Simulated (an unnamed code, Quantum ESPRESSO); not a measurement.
# Work function of Ir(100), 5 layers, one monolayer of Co on bridge sites, part 2 of 10

Wanted: work functions and the surface dipole of Ir(100), 5 layers, one monolayer of Co on bridge sites at several levels, with their cost.

Quantum ESPRESSO 7.5; plane-wave DFT, PBE, GBRV ultrasoft pseudopotentials; geometry and cross-check by the unnamed code with PAW datasets.

So far. Step 2 (Relaxation with the unnamed code): The relaxation lowers the energy by 65 meV an atom. Held were the atoms numbered 1, 2 and 3; the forces quoted are those on the free ones.

**3. SCF with pw.x**

A dipole correction (tefield, dipfield, eamp = 0) lets each face keep its own vacuum level; its ramp sits in the vacuum at emaxpos, and symmetry is switched off.

Level of this step: plane-wave DFT, PBE, GBRV ultrasoft pseudopotentials (Quantum ESPRESSO 7.5).

Input file scf.in:

```
&control
  prefix = 'scf'
  outdir = './out'
  pseudo_dir = './pseudo'
  calculation = 'scf'
  tprnfor = .true.
  tefield = .true.
  dipfield = .true.
/
&system
  ibrav = 0
  nat = 6
  ntyp = 2
  ecutwfc = 40
  ecutrho = 200
  occupations = 'smearing'
  smearing = 'mv'
  degauss = 0.02
  edir = 3
  emaxpos = 0.97
  eopreg = 0.04
  eamp = 0.0
/
&electrons
  conv_thr = 1e-07
  mixing_beta = 0.4
  electron_maxstep = 120
  mixing_mode = 'local-TF'
/
ATOMIC_SPECIES
  Ir  192.2170  ir_pbe_v1.2.uspp.F.UPF
  Co  58.9332  co_pbe_v1.2.uspp.F.UPF
CELL_PARAMETERS angstrom
  2.71529003980000 0.00000000000000 0.00000000000000
  0.00000000000000 2.71529003980000 0.00000000000000
  0.00000000000000 0.00000000000000 26.68000000000000
ATOMIC_POSITIONS crystal
  Ir  0.000000000000 0.000000000000 0.311094452800
  Ir  0.500000000000 0.500000000000 0.383058470800
  Ir  0.000000000000 0.000000000000 0.455022488800
  Ir  0.500000000000 0.500000000000 0.529315707492
  Ir  0.000000000000 0.000000000000 0.601121331563
  Co  0.500000000000 0.000000000000 0.674704523082
K_POINTS automatic
  10 10 1 0 0 0
```

Run with:

```console
> OMP_NUM_THREADS=1 mpirun -n 4 pw.x -nk 4 -in scf.in > scf.out
```

The log of the run:

```text
Program PWSCF v.7.5 starts
[citation notice left out]

     Parallel version (MPI & OpenMP), running on       4 processor cores
     Number of MPI processes:                 4
     Threads/MPI process:                     1

     MPI processes distributed on     1 nodes
[...]
Current dimensions of program PWSCF are:
     Max number of different atomic species (ntypx) = 10
     Max number of k-points (npk) =  40000
     Max angular momentum in pseudopotentials (lmaxx) =  4
     Presently no symmetry can be used with electric field

     K-points division:     npool     =       4
     Subspace diagonalization in iterative solution of the eigenvalue problem:
     a serial algorithm will be used

     G-vector sticks info
     --------------------
     sticks:   dense  smooth     PW     G-vecs:    dense   smooth      PW
     Sum         421     341    109                63583    45511    8319

     Using Slab Decomposition

     bravais-lattice index     =            0
     lattice parameter (alat)  =       5.1312  a.u.
     unit-cell volume          =    1327.4399 (a.u.)^3
     number of atoms/cell      =            6
     number of atomic types    =            2
     number of electrons       =        92.00
     number of Kohn-Sham states=           55
     kinetic-energy cutoff     =      40.0000  Ry
     charge density cutoff     =     200.0000  Ry
     scf convergence threshold =      1.0E-07
     mixing beta               =       0.4000
     number of iterations used =            8  local-TF  mixing
     Exchange-correlation= SLA  PW   PBE  PBE
                           (   1   4   3   4   0   0   0)

     celldm(1)=   5.131155  celldm(2)=   0.000000  celldm(3)=   0.000000
     celldm(4)=   0.000000  celldm(5)=   0.000000  celldm(6)=   0.000000

     crystal axes: (cart. coord. in units of alat)
               a(1) = (   1.000000   0.000000   0.000000 )
               a(2) = (   0.000000   1.000000   0.000000 )
               a(3) = (   0.000000   0.000000   9.825838 )

     reciprocal axes: (cart. coord. in units 2 pi/alat)
               b(1) = (  1.000000  0.000000  0.000000 )
               b(2) = (  0.000000  1.000000  0.000000 )
               b(3) = (  0.000000  0.000000  0.101772 )

     PseudoPot. # 1 for Ir read from file:
     ./pseudo/ir_pbe_v1.2.uspp.F.UPF
     Pseudo is Ultrasoft + core correction, Zval = 15.0
     Generated by new atomic code, or converted to UPF format
     Using radial grid of  983 points,  7 beta functions with:
                l(1) =   0
                l(2) =   0
                l(3) =   1
                l(4) =   1
                l(5) =   1
                l(6) =   2
                l(7) =   2
     Q(r) pseudized with  8 coefficients,  rinner =    1.400   1.400   1.400
                                                       1.400   1.400

     PseudoPot. # 2 for Co read from file:
     ./pseudo/co_pbe_v1.2.uspp.F.UPF
     Pseudo is Ultrasoft + core correction, Zval = 17.0
     Generated by new atomic code, or converted to UPF format
     Using radial grid of  863 points,  6 beta functions with:
                l(1) =   0
                l(2) =   0
                l(3) =   1
                l(4) =   1
                l(5) =   2
                l(6) =   2
     Q(r) pseudized with  8 coefficients,  rinner =    1.200   1.200   1.200
                                                       1.200   1.200

     atomic species   valence    mass     pseudopotential
     Ir               15.00   192.21700     Ir( 1.00)
     Co               17.00    58.93320     Co( 1.00)

     No symmetry found

   Cartesian axes

     site n.     atom                  positions (alat units)
         1        Ir     tau(   1) = (   0.0000000   0.0000000   3.0567637  )
         2        Ir     tau(   2) = (   0.5000000   0.5000000   3.7638705  )
         3        Ir     tau(   3) = (   0.0000000   0.0000000   4.4709773  )
         4        Ir     tau(   4) = (   0.5000000   0.5000000   5.2009704  )
         5        Ir     tau(   5) = (   0.0000000   0.0000000   5.9065208  )
         6        Co     tau(   6) = (   0.5000000   0.0000000   6.6295373  )

     number of k points=    52  Marzari-Vanderbilt smearing, width (Ry)=  0.0200
                       cart. coord. in units 2pi/alat
        k(    1) = (   0.0000000   0.0000000   0.0000000), wk =   0.0200000
        k(    2) = (   0.0000000   0.1000000   0.0000000), wk =   0.0400000
        k(    3) = (   0.0000000   0.2000000   0.0000000), wk =   0.0400000
        k(    4) = (   0.0000000   0.3000000   0.0000000), wk =   0.0400000
        k(    5) = (   0.0000000   0.4000000   0.0000000), wk =   0.0400000
        k(    6) = (   0.0000000  -0.5000000   0.0000000), wk =   0.0200000
        k(    7) = (   0.1000000   0.0000000   0.0000000), wk =   0.0400000
        k(    8) = (   0.1000000   0.1000000   0.0000000), wk =   0.0400000
        k(    9) = (   0.1000000   0.2000000   0.0000000), wk =   0.0400000
        k(   10) = (   0.1000000   0.3000000   0.0000000), wk =   0.0400000
[...]
k(   52) = (  -0.5000000  -0.5000000   0.0000000), wk =   0.0200000

     Dense  grid:    63583 G-vectors     FFT dimensions: (  24,  24, 240)

     Smooth grid:    45511 G-vectors     FFT dimensions: (  24,  24, 216)

     Check: negative core charge=   -0.000006

     Initial potential from superposition of free atoms

     starting charge      88.4998, renormalised to      92.0000

     negative rho (up, down):  1.830E+00 0.000E+00

     Adding external electric field

     Computed dipole along edir(3) :
        Dipole                4.0505 Ry au,         10.2954 Debye
        Dipole field          0.0383 Ry au,

        Potential amp.       -3.7118 Ry
        Total length         48.4012 bohr

     Starting wfcs are   73 randomized atomic wfcs

     Self-consistent Calculation

     iteration #  1     ecut=    40.00 Ry     beta= 0.40
     Davidson diagonalization with overlap
     ethr =  1.00E-02,  avg # of iterations = 12.2

     negative rho (up, down):  2.852E+00 0.000E+00

     Adding external electric field

     Computed dipole along edir(3) :
        Dipole              -46.2403 Ry au,       -117.5310 Debye
        Dipole field         -0.4377 Ry au,

        Potential amp.       42.3742 Ry
        Total length         48.4012 bohr

[...]
Dipole                0.0929 Ry au,          0.2361 Debye
[...]
total energy              =   -1207.12629870 Ry
     estimated scf accuracy    <       0.00021007 Ry

     iteration # 46     ecut=    40.00 Ry     beta= 0.40
[...]
negative rho (up, down):  1.550E+00 0.000E+00

[...]
Dipole                0.0927 Ry au,          0.2355 Debye
[...]
total energy              =   -1207.12630008 Ry
     estimated scf accuracy    <       0.00000412 Ry

     iteration # 47     ecut=    40.00 Ry     beta= 0.40
[...]
negative rho (up, down):  1.550E+00 0.000E+00

[...]
Dipole                0.0929 Ry au,          0.2361 Debye
[...]
total energy              =   -1207.12630026 Ry
     estimated scf accuracy    <       0.00000360 Ry

     iteration # 48     ecut=    40.00 Ry     beta= 0.40
[...]
negative rho (up, down):  1.550E+00 0.000E+00

[...]
Dipole                0.0930 Ry au,          0.2363 Debye
[...]
total energy              =   -1207.12630029 Ry
     estimated scf accuracy    <       0.00000037 Ry

     iteration # 49     ecut=    40.00 Ry     beta= 0.40
[...]
negative rho (up, down):  1.550E+00 0.000E+00

[...]
Dipole                0.0930 Ry au,          0.2364 Debye
[...]
total energy              =   -1207.12630032 Ry
     estimated scf accuracy    <       0.00000056 Ry

     iteration # 50     ecut=    40.00 Ry     beta= 0.40
[...]
negative rho (up, down):  1.550E+00 0.000E+00

[...]
Dipole                0.0930 Ry au,          0.2364 Debye
[...]
total energy              =   -1207.12630032 Ry
     estimated scf accuracy    <       0.00000012 Ry

     iteration # 51     ecut=    40.00 Ry     beta= 0.40
[...]
negative rho (up, down):  1.550E+00 0.000E+00

[...]
Dipole                0.0921 Ry au,          0.2341 Debye
[...]
End of self-consistent calculation

          k = 0.0000 0.0000 0.0000 (  5709 PWs)   bands (ev):

   -87.3934 -50.8398 -50.6741 -50.5405 -42.8568 -42.7154 -42.4577 -42.4498
   -42.4492 -42.3834 -42.3775 -42.2761 -42.2582 -42.2529 -42.1794 -42.1449
   -41.6740 -41.6209 -41.6100  -3.3365  -2.1395  -0.6767  -0.3969   0.1352
     0.2113   0.6911   1.6325   2.0173   2.4918   3.1021   3.5682   3.6393
     4.1685   4.3897   4.5027   4.7091   5.2443   5.2986   5.5743   5.6092
     5.9743   6.1790   6.2575   6.4802   6.5350   6.5628   7.0259   7.3109
     7.4193   7.6857   7.7255   7.7589   8.0679   8.2521   8.3663

          k = 0.0000 0.1000 0.0000 (  5669 PWs)   bands (ev):

   -87.3929 -50.8392 -50.6736 -50.5469 -42.8429 -42.7191 -42.5153 -42.4730
   -42.4412 -42.3779 -42.3775 -42.3150 -42.2580 -42.2574 -42.1797 -42.1783
   -41.6716 -41.6582 -41.6074  -3.0555  -1.8968  -0.4711  -0.2013   0.3492
     0.4183   0.9015   1.7726   2.0950   2.5993   3.2226   3.5523   3.6452
     3.9709   4.1522   4.2439   4.7960   5.1113   5.1133   5.5959   5.7762
     5.9777   5.9965   6.0105   6.1546   6.5710   6.5860   6.9384   7.0086
     7.0603   7.5167   7.7108   7.7843   8.0373   8.3867   8.7008

          k = 0.0000 0.2000 0.0000 (  5636 PWs)   bands (ev):

   -87.3915 -50.8378 -50.6723 -50.5634 -42.8097 -42.7423 -42.6242 -42.5555
   -42.4277 -42.4192 -42.3629 -42.3562 -42.3111 -42.2564 -42.2357 -42.1811
   -41.7580 -41.6623 -41.6005  -2.2874  -1.3086  -0.1466   0.1771   0.7344
     1.0455   1.6610   2.1531   2.4794   2.7965   3.3654   3.5054   3.6839
     3.8413   3.9182   4.0625   4.1031   4.6605   5.0403   5.3937   5.5727
     5.8488   5.9109   6.0177   6.0642   6.2822   6.3688   6.5791   6.9189
     7.2425   7.3854   7.7000   8.1919   8.2430   8.3459  10.0222

          k = 0.0000 0.3000 0.0000 (  5640 PWs)   bands (ev):

   -87.3898 -50.8359 -50.6707 -50.5838 -42.8150 -42.7993 -42.7052 -42.6693
   -42.4869 -42.4329 -42.3895 -42.3425 -42.3388 -42.2832 -42.2587 -42.1835
   -41.8742 -41.6550 -41.5919  -1.2682  -0.7622  -0.0879   0.4729   0.9723
     1.8345   2.2335   2.7390   2.8893   3.2270   3.4490   3.5312   3.6301
     3.8483   3.9417   4.0276   4.2955   4.2970   4.7216   4.7614   5.5903
     5.6881   5.8763   6.0353   6.3211   6.5875   6.7324   6.7430   6.8283
     7.1485   7.8393   7.8820   8.0098   8.1898   9.3067  11.2239

          k = 0.0000 0.4000 0.0000 (  5654 PWs)   bands (ev):

   -87.3884 -50.8344 -50.6694 -50.6003 -42.8886 -42.8651 -42.7871 -42.6951
   -42.5328 -42.4571 -42.3627 -42.3500 -42.3301 -42.3212 -42.2676 -42.1861
   -41.9633 -41.6501 -41.5850  -0.5523  -0.5407   0.0059   0.4715   1.2709
     2.2013   2.5414   2.6091   3.0954   3.2450   3.3060   3.6056   3.6870
     3.7656   3.9148   4.1886   4.4226   4.6815   5.0108   5.3215   5.3817
     5.9892   6.1113   6.2045   6.3228   6.6250   7.2092   7.3773   7.5018
     7.7009   7.8918   8.0951   8.1960   8.7442  10.2732  11.3307

          k = 0.0000-0.5000 0.0000 (  5662 PWs)   bands (ev):

   -87.3879 -50.8338 -50.6689 -50.6066 -42.9235 -42.8886 -42.8316 -42.7048
   -42.5348 -42.4566 -42.3548 -42.3542 -42.3519 -42.3078 -42.2767 -42.1872
   -41.9960 -41.6484 -41.5824  -0.5134  -0.4901   0.2642   0.4002   1.4304
     2.3659   2.6639   2.7643   2.8587   2.9937   3.4698   3.4899   3.5832
     3.6698   4.0578   4.0844   4.3646   5.0564   5.1845   5.3543   5.3582
     6.2035   6.3166   6.4909   6.6063   6.9408   7.0409   7.6744   7.6872
     7.7443   8.0920   8.7413   8.9847   9.8099   9.8228  10.2947

[...]
the Fermi energy is     7.0766 ev

!    total energy              =   -1207.12630030 Ry
     estimated scf accuracy    <       0.00000002 Ry
     smearing contrib. (-TS)   =       0.00210577 Ry
     internal energy E=F+TS    =   -1207.12840608 Ry

     The total energy is F=E-TS. E is the sum of the following terms:
     one-electron contribution =  -10952.34826004 Ry
     hartree contribution      =    5502.97383169 Ry
     xc contribution           =    -284.38545312 Ry
     ewald contribution        =    4526.63139507 Ry
     electric field correction =       0.00008032 Ry

     convergence has been achieved in  51 iterations

     negative rho (up, down):  1.550E+00 0.000E+00

     Forces acting on atoms (cartesian axes, Ry/au):

     atom    1 type  1   force =     0.00000006   -0.00000015    0.02443769
     atom    2 type  1   force =    -0.00000008   -0.00000003   -0.03302418
     atom    3 type  1   force =    -0.00000017    0.00000005    0.00749080
     atom    4 type  1   force =     0.00000016    0.00000000    0.00117659
     atom    5 type  1   force =     0.00000002    0.00000007    0.00395259
     atom    6 type  2   force =     0.00000002    0.00000007   -0.00403349

     Total force =     0.042157     Total SCF correction =     0.001516

[...]
=------------------------------------------------------------------------------=
   JOB DONE.
=------------------------------------------------------------------------------=
[key lines of the parts left out:]
Dipole field          0.0009 Ry au,
```

This step gave:

```
free energy             : -16423.7900 eV
Fermi energy            : 7.077 eV
dipole along the normal : 0.04874 e·Å
```

The run needed 51 iterations to bring the estimated error under 1e-07 Ry; the largest force on any atom, held or free, is 0.85 eV/Å.

**4. Potential by pp.x**

The vacuum level is read from the electrostatic potential (plot_num = 11), averaged over planes.

Input file pot.in:

```
&inputpp
  prefix = 'scf'
  outdir = './out'
  filplot = 'pot.dat'
  plot_num = 11
/
```

Run with:

```console
> OMP_NUM_THREADS=1 mpirun -n 4 pp.x -in pot.in > pot.out
```

The log of the run:

```text
[banner, memory and clock lines left out]
Program POST-PROC v.7.5 starts

          URL

     ./out/scf.save/

     IMPORTANT: XC functional enforced from input :
     Exchange-correlation= PBE
                           (   1   4   3   4   0   0   0)
     Any further DFT definition will be discarded
     Please, verify this is what you really want

     Check: negative core charge=   -0.000006

     negative rho (up, down):  1.550E+00 0.000E+00

     Adding external electric field

     Computed dipole along edir(3) :
        Dipole                0.0921 Ry au,          0.2341 Debye
        Dipole field          0.0009 Ry au,

        Potential amp.       -0.0844 Ry
        Total length         48.4012 bohr

     Calling punch_plot, plot_num =  11

     Adding external electric field

     Computed dipole along edir(3) :
        Dipole                0.0921 Ry au,          0.2341 Debye
        Dipole field          0.0009 Ry au,

        Potential amp.       -0.0844 Ry
        Total length         48.4012 bohr

     Writing data to file  pot.dat
     Message from routine chdens:
     namelist plot not found or invalid, exiting
```

This step gave:

- work function of the upper face: 4.346 eV
- slope of the potential above: 2.44e-4 eV/Å
- upper vacuum line continued to the top atoms, over the Fermi level: 4.345 eV
- work function of the lower face: 5.542 eV
- slope of the potential below: -1.31e-4 eV/Å
- lower vacuum line continued to the bottom atoms, over the Fermi level: 5.542 eV

The potential energy, planar mean oscillates, so the rows of the table below give means over windows of 2 Å about each position, cut where the curve ends. Its maxima inside the range that stand out by 2 % of the span (Å: eV): 9.2: -3.91, 11.2: -4.36, 13.1: -3.47, 15.1: -4.40, 17.1: -1.10. Its minima: 8.3: -22.4, 10.2: -23.0, 12.1: -22.9, 14.1: -23.0, 16.0: -22.8, 18.0: -18.4.

Electrostatic potential energy of an electron, with the sawtooth; zero at the Fermi level. Potential energy, planar mean against z; means over each step:

```
z (Å)  potential energy, planar mean (eV)
 1.00                                5.52
 3.00                                5.54
 5.00                                5.52
 7.00                             -0.0174
 9.00                               -14.0
11.00                               -14.5
13.00                               -13.7
15.00                               -14.5
17.00                               -10.8
19.00                               -2.14
21.00                                4.29
23.00                                4.35
25.00                                4.35
```

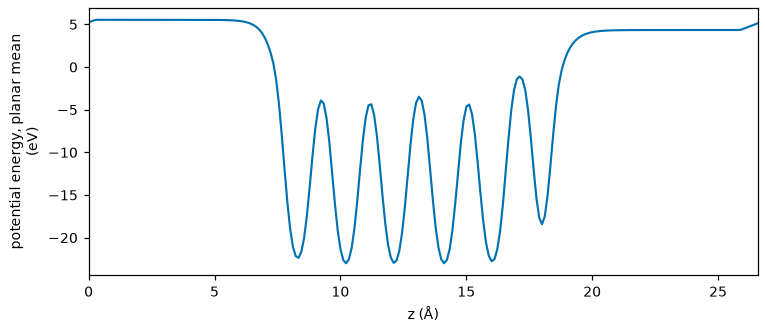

Potential energy, planar mean against z.

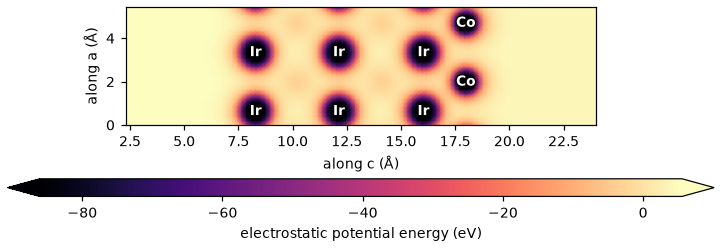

Electrostatic potential energy in the ca plane at fractional y = 0.000, with atoms of Ir and Co within 0.2 Å of it. With pseudopotentials it is smooth inside the atoms' cores, unlike the true potential. The map starts off the cell's origin, so that atoms lie inside it. The far vacuum is left out of the map.

The vacuum is flat to 0.2 meV/Å, so its level is well defined. Inside the slab the curve depends on the local part of the pseudopotentials; only the vacuum level has a meaning of its own.

**5. Planar and running averages**

average.x takes the planar mean and smooths it over a window of one repeat.

Input file avg.in:

```
1
pot.dat
1.0
556
3
3.6282741593
```

Run with:

```console
> OMP_NUM_THREADS=1 average.x < avg.in > avg.out
```

The log of the run:

```text
[banner, memory and clock lines left out]
Program AVERAGE v.7.5 starts

          URL

     Reading header from file  pot.dat
     Reading data from file  pot.dat
     Output written to file avg.dat

[...]
```

Read from the output:

```
average.x's running mean inside the slab, on the run's own zero                  : -7.048 eV
mean potential by an exact Fourier window inside the slab, on the run's own zero : -7.045 eV
```

The potential energy (planar mean) oscillates, so the rows of the table below give means over windows of 1.94 Å about each position, cut where the curve ends. Its maxima inside the range that stand out by 2 % of the span (Å: eV): 9.3: -3.87, 11.2: -4.37, 13.1: -3.48, 15.1: -4.33, 17.1: -1.10. Its minima: 8.3: -22.3, 10.2: -23.0, 12.1: -23.0, 14.2: -23.0, 16.0: -22.8, 18.0: -18.3.

Electrostatic potential energy of an electron, with the sawtooth; zero at the Fermi level; window 1.9200 Å. Potential energy against z; means over each step:

```
z (Å)  planar mean (eV)  running mean (eV)
 0.97              5.52               5.45
 2.91              5.54               5.54
 4.85              5.53               5.50
 6.79              2.36              0.460
 8.73             -13.5              -13.1
10.67             -14.1              -14.1
12.61             -13.6              -13.7
14.55             -14.1              -14.1
16.49             -12.3              -12.0
18.43             -7.00              -5.49
20.37              4.12               3.84
22.31              4.34               4.34
24.25              4.35               4.35
26.19              4.57               4.67
```

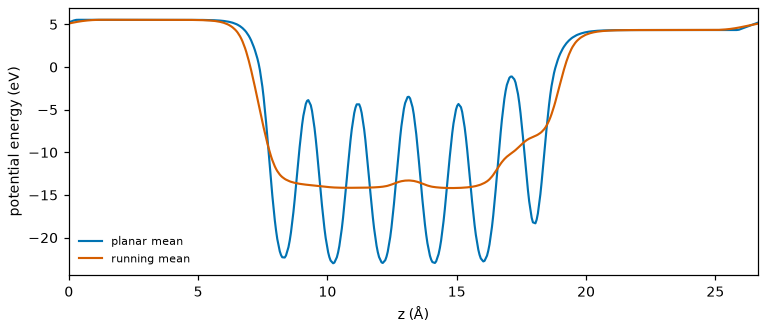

Potential energy against z.

Where the running mean is not flat inside, average.x's window, rounded to the grid, doesn't match the spacings there.

(Part 2 of 10 ends here.)

[Logs are printed without paths, hosts, clocks, repeated set-up lines and the standing remarks that a program may print on its own settings, such as how far it seeks lower states.]

[Hosts, paths, dates, database ids (printed as entryN), source tags and the programs' standing remarks are cut or masked in the printed files.]

[Maps of the electrostatic potential energy from the unnamed code leave out the sawtooth potential of an applied field or a dipole correction, so their vacuum need not be flat; planar profiles and work functions include it.]
